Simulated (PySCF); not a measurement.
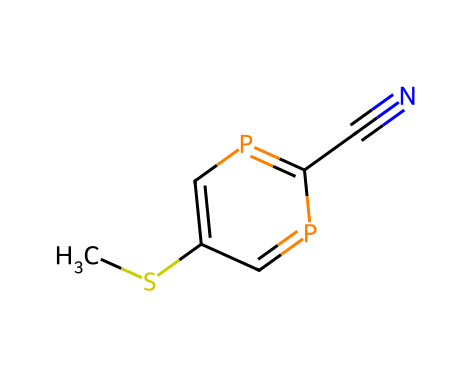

(Drawn from a calculation with PySCF.)

Skeletal drawing of a molecule.

**Write the SMILES.**

CSc1cpc(C#N)pc1

**Give the formula, hydrogens included.**

C6H5NP2S.

Run time: the PBE0-D3(BJ)/def2-SVP geometry optimisation behind this (15 atoms in its input) needed 3.4 min on one thread of Arm Neoverse N1, with a peak memory of 0.79 GiB. The host was shared with other jobs.
